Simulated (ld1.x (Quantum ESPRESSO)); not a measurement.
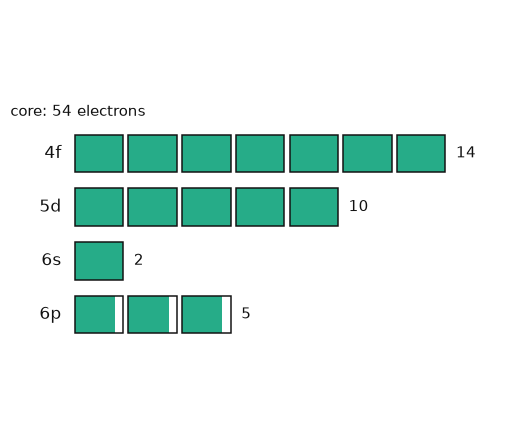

**Figure 1.** The valence shells of the reference configuration: a box for each of the 2l + 1 orbitals, shaded by the share of the shell that is filled, with the electron count at the right.

Run report: At, pseudopotential generation

System: astatine (At, Z = 85), core [Xe], reference valence 4f14 5d10 6s2 6p5, valence charge 31.
Method: TM potential, LDA (PZ), non-relativistic, made with ld1.x (Quantum ESPRESSO) 7.5.

## Input file
```
 &input
   title='At', zed=85., rel=0, dft='PZ', iswitch=3,
   config='[Xe] 4f14 5d10 6s2 6p5',
   nld=4, rlderiv=2.55, eminld=-18.0, emaxld=5.0, deld=0.04
 /
 &inputp
   pseudotype=2, tm=.true., lloc=1,
   nlcc=.true., rcore=0.75,
   file_pseudopw='At.UPF', file_wfcaegen='ae.wfc', file_wfcncgen='nc.wfc', file_beta='beta', file_chi='chi'
 /
4
6S  1  0   2.00   0.00  1.70  1.70  0.0
5D  3  2  10.00   0.00  1.35  1.35  0.0
4F  4  3  14.00   0.00  0.70  0.70  0.0
6P  2  1   5.00   0.00  2.35  2.35  0.0
 &test
   configts(1)='4f14 5d10 6s2 6p5'
 /
```

Hardware: 1 CPU thread, shared host.

Command:
```bash
ld1.x < At.in > At.out
```

## Output
```
     Program LD1 v.7.5
     --------------------------- All-electron run ----------------------------

     At

     atomic number is 85.00
     dft =PZ   lsd =0 sic =0 latt =0  beta=0.20 tr2=1.0E-14
     Exchange-correlation= PZ
                           (   1   1   0   0   0   0   0)
     mesh =1285 r(mesh) = 100.21809 a.u. xmin = -7.00 dx = 0.01250
     1 Ry =  13.60569312 eV

     n l     nl                  e(Ry)          e(Ha)          e(eV)
     1 0     1S 1( 2.00)     -6254.7825     -3127.3912    -85100.6506
     2 0     2S 1( 2.00)     -1063.6380      -531.8190    -14471.5318
     2 1     2P 1( 6.00)     -1026.0898      -513.0449    -13960.6635
     3 0     3S 1( 2.00)      -258.0718      -129.0359     -3511.2459
     3 1     3P 1( 6.00)      -239.9908      -119.9954     -3265.2411
     4 0     4S 1( 2.00)       -59.6193       -29.8096      -811.1618
     4 1     4P 1( 6.00)       -51.5568       -25.7784      -701.4658
     3 2     3D 1(10.00)      -206.1216      -103.0608     -2804.4272
     5 0     5S 1( 2.00)       -10.9062        -5.4531      -148.3859
     5 1     5P 1( 6.00)        -8.0535        -4.0267      -109.5731
     4 2     4D 1(10.00)       -36.5906       -18.2953      -497.8401
     4 3     4F 1(14.00)       -16.1272        -8.0636      -219.4215
     5 2     5D 1(10.00)        -3.2868        -1.6434       -44.7194
     6 0     6S 1( 2.00)        -1.1205        -0.5602       -15.2451
     6 1     6P 1( 5.00)        -0.5113        -0.2556        -6.9566

     final scf error:  8.1E-15 reached in  23 iterations

     Etot =  -42523.059816 Ry,  -21261.529908 Ha, -578555.702502 eV

     Ekin =   42509.997883 Ry,   21254.998942 Ha,  578377.985861 eV
     Encl = -101113.217377 Ry,  -50556.608688 Ha,-1375715.406308 eV
     Eh   =   16829.856406 Ry,    8414.928203 Ha,  228981.861568 eV
     Exc  =    -749.696728 Ry,    -374.848364 Ha,  -10200.143623 eV

     normalization and overlap integrals

     s(1S/1S) =  1.000000  <r> =   0.0178  <r2> =    0.0004  r(max) =   0.0118
     s(2S/2S) =  1.000000  <r> =   0.0748  <r2> =    0.0065  r(max) =   0.0644
     s(2P/2P) =  1.000000  <r> =   0.0631  <r2> =    0.0048  r(max) =   0.0495
     s(3S/3S) =  1.000000  <r> =   0.1875  <r2> =    0.0400  r(max) =   0.1751
     s(3P/3P) =  1.000000  <r> =   0.1782  <r2> =    0.0367  r(max) =   0.1644
     s(4S/4S) =  1.000000  <r> =   0.4070  <r2> =    0.1864  r(max) =   0.3848
     s(4P/4P) =  1.000000  <r> =   0.4084  <r2> =    0.1890  r(max) =   0.3848
     s(3D/3D) =  1.000000  <r> =   0.1550  <r2> =    0.0280  r(max) =   0.1281
     s(5S/5S) =  1.000000  <r> =   0.8801  <r2> =    0.8663  r(max) =   0.8248
     s(5P/5P) =  1.000000  <r> =   0.9338  <r2> =    0.9805  r(max) =   0.8563
     s(4D/4D) =  1.000000  <r> =   0.4095  <r2> =    0.1930  r(max) =   0.3706
     s(4F/4F) =  1.000000  <r> =   0.4096  <r2> =    0.1983  r(max) =   0.3230
     s(5D/5D) =  1.000000  <r> =   1.1071  <r2> =    1.4038  r(max) =   0.9582
     s(6S/6S) =  1.000000  <r> =   2.2003  <r2> =    5.4590  r(max) =   1.9297
     s(6P/6P) =  1.000000  <r> =   2.6817  <r2> =    8.2401  r(max) =   2.2420

     ------------------------ End of All-electron run ------------------------

     --------------------- Generating NC pseudopotential ---------------------

      Generating local pot.: lloc=1, matching radius rcloc =   2.3500

      Computing core charge for nlcc:

       r > 0.76 : true rho core
       r < 0.76 : rho core = a sin(br)/r    a=  24.83  b=   2.91

      Integrated core pseudo-charge :  12.36

      Wfc   6S  rcut= 1.703  Using Troullier-Martins method

      Wfc   5D  rcut= 1.360  Using Troullier-Martins method

      Wfc   4F  rcut= 0.692  Using Troullier-Martins method

     ------------------- End of pseudopotential generation -------------------

     --------------------------- All-electron run ----------------------------

     At

     atomic number is 85.00
     dft =PZ   lsd =0 sic =0 latt =0  beta=0.20 tr2=1.0E-14
     Exchange-correlation= PZ
                           (   1   1   0   0   0   0   0)
     mesh =1285 r(mesh) = 100.21809 a.u. xmin = -7.00 dx = 0.01250
     1 Ry =  13.60569312 eV

     n l     nl                  e(Ry)          e(Ha)          e(eV)
     1 0     1S 1( 2.00)     -6254.7825     -3127.3912    -85100.6506
     2 0     2S 1( 2.00)     -1063.6380      -531.8190    -14471.5318
     2 1     2P 1( 6.00)     -1026.0898      -513.0449    -13960.6635
     3 0     3S 1( 2.00)      -258.0718      -129.0359     -3511.2459
     3 1     3P 1( 6.00)      -239.9908      -119.9954     -3265.2411
     4 0     4S 1( 2.00)       -59.6193       -29.8096      -811.1618
     4 1     4P 1( 6.00)       -51.5568       -25.7784      -701.4658
     3 2     3D 1(10.00)      -206.1216      -103.0608     -2804.4272
     5 0     5S 1( 2.00)       -10.9062        -5.4531      -148.3859
     5 1     5P 1( 6.00)        -8.0535        -4.0267      -109.5731
     4 2     4D 1(10.00)       -36.5906       -18.2953      -497.8401
     4 3     4F 1(14.00)       -16.1272        -8.0636      -219.4215
     5 2     5D 1(10.00)        -3.2868        -1.6434       -44.7194
     6 0     6S 1( 2.00)        -1.1205        -0.5602       -15.2451
     6 1     6P 1( 5.00)        -0.5113        -0.2556        -6.9566

     final scf error:  8.1E-15 reached in  23 iterations

     Etot =  -42523.059816 Ry,  -21261.529908 Ha, -578555.702502 eV

     Ekin =   42509.997883 Ry,   21254.998942 Ha,  578377.985861 eV
     Encl = -101113.217377 Ry,  -50556.608688 Ha,-1375715.406308 eV
     Eh   =   16829.856406 Ry,    8414.928203 Ha,  228981.861568 eV
     Exc  =    -749.696728 Ry,    -374.848364 Ha,  -10200.143623 eV

     normalization and overlap integrals

     s(1S/1S) =  1.000000  <r> =   0.0178  <r2> =    0.0004  r(max) =   0.0118
     s(2S/2S) =  1.000000  <r> =   0.0748  <r2> =    0.0065  r(max) =   0.0644
     s(2P/2P) =  1.000000  <r> =   0.0631  <r2> =    0.0048  r(max) =   0.0495
     s(3S/3S) =  1.000000  <r> =   0.1875  <r2> =    0.0400  r(max) =   0.1751
     s(3P/3P) =  1.000000  <r> =   0.1782  <r2> =    0.0367  r(max) =   0.1644
     s(4S/4S) =  1.000000  <r> =   0.4070  <r2> =    0.1864  r(max) =   0.3848
     s(4P/4P) =  1.000000  <r> =   0.4084  <r2> =    0.1890  r(max) =   0.3848
     s(3D/3D) =  1.000000  <r> =   0.1550  <r2> =    0.0280  r(max) =   0.1281
     s(5S/5S) =  1.000000  <r> =   0.8801  <r2> =    0.8663  r(max) =   0.8248
     s(5P/5P) =  1.000000  <r> =   0.9338  <r2> =    0.9805  r(max) =   0.8563
     s(4D/4D) =  1.000000  <r> =   0.4095  <r2> =    0.1930  r(max) =   0.3706
     s(4F/4F) =  1.000000  <r> =   0.4096  <r2> =    0.1983  r(max) =   0.3230
     s(5D/5D) =  1.000000  <r> =   1.1071  <r2> =    1.4038  r(max) =   0.9582
     s(6S/6S) =  1.000000  <r> =   2.2003  <r2> =    5.4590  r(max) =   1.9297
     s(6P/6P) =  1.000000  <r> =   2.6817  <r2> =    8.2401  r(max) =   2.2420

     ------------------------ End of All-electron run ------------------------

     Computing logarithmic derivative in   2.55645

       Warning: n=4, l=3 expected 0 nodes, found 1
       Setting wfc to zero for this iteration
       (This warning will only be printed once per wavefunction)

 %%%%%%%%%%%%%%%%%%%%%%%%%%%%%%%%%%%%%%%%%%%%%%%%%%%%%%%%%%%%%%%%%%%%%%%%%%%%%%
     Error in routine run_pseudo (1):
     Errors in PS-KS equation
 %%%%%%%%%%%%%%%%%%%%%%%%%%%%%%%%%%%%%%%%%%%%%%%%%%%%%%%%%%%%%%%%%%%%%%%%%%%%%%

     stopping ...
```

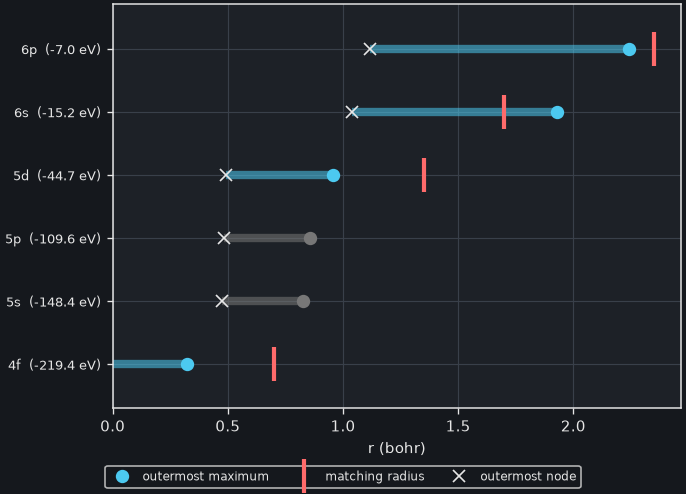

**Figure 2.** Outer shells of the all-electron reference atom: each bar runs from the outermost node (or the nucleus) to the outermost maximum of u(r); the tick is the radius chosen for the pseudo-wave. Shells without a tick have no pseudo-wave of their own. Levels, nodes and maxima are from ld1.x, non-relativistic.

- Radii against the shells: 4f: 0.70 bohr, outside the maximum; 5d: 1.35 bohr, outside the maximum; 6s: 1.70 bohr, between node and maximum; 6p: 2.35 bohr, outside the maximum.

## What the run reported

| quantity | value |
| --- | --- |
| outcome | ended with an error |
| wall time | 0.52 s |

## What went wrong

The generator stopped with the message “run_pseudo: Errors in PS-KS equation”. In words: the pseudo-atom solver did not find the valence states with the expected number of nodes, which is the usual sign of a ghost state.
